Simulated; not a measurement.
**A ladder of methods for InNH2F2 (SMILES [NH2][In]([F])[F])**

InNH2F2 has 6 atoms, charge 0, and is taken as a singlet. As SMILES, `[NH2][In]([F])[F]`. The shape was relaxed beforehand at r2SCAN/def2-SVP.

Each level gives the adiabatic ionisation energy (to the doublet cation, shapes relaxed at r2SCAN/def2-SVP, no zero-point term) (eV). The values are calculated.

```tsv
level	kind	program	value (eV)	less CCSD(T)/def2-SVP	CPU time (all runs)
HF/def2-SVP (core potential)	Hartree–Fock	unnamed code	8.10	-1.08	1.8 s
SVWN5/def2-SVP (core potential)	LDA	unnamed code	10.02	+0.84	2.9 s
BLYP/def2-SVP (core potential)	GGA	unnamed code	9.40	+0.22	5.4 s
PBE/def2-SVP (core potential)	GGA	unnamed code	9.55	+0.37	5.4 s
B3LYP/def2-SVP (core potential)	global hybrid	unnamed code	9.58	+0.40	5.4 s
B2PLYP/def2-SVP (core potential)	double hybrid	unnamed code	9.41	+0.23	7.2 s
RPA@PBE/def2-SVP (core potential)	RPA	unnamed code	9.30	+0.12	8.9 s
MP2/def2-SVP (core potential)	perturbation theory	unnamed code	9.30	+0.12	2.2 s
CCSD(T)/def2-SVP (core potential)	coupled cluster or CI	unnamed code	9.18	0.00	30 s
```

Differences are taken from CCSD(T)/def2-SVP (core potential) for orientation; it has basis-set and higher-order errors of its own. Spin-orbit coupling, which can split open shells on such heavy atoms by tenths of an eV, is left out. The values span 8.10 to 10.02 eV. In the correlated wave-function rows the outer d shell of In is correlated, in sets not made for it. Times are those of the runs behind each value, whatever else they computed, on shared processors: orders of magnitude only.

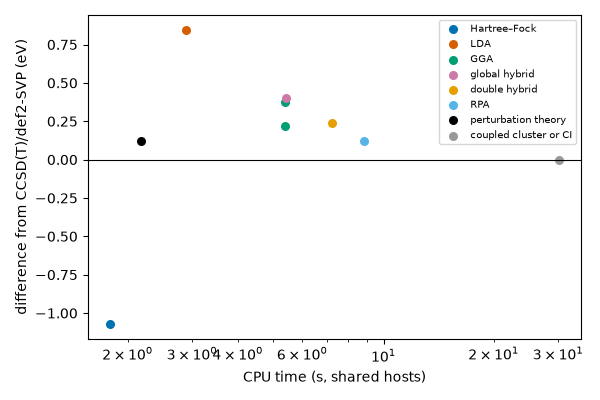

Difference from CCSD(T)/def2-SVP against processor time, one point a level.

Hardware for the timed runs behind this: one thread of Arm Neoverse V2. The hosts were shared with other jobs. The program was a development build.
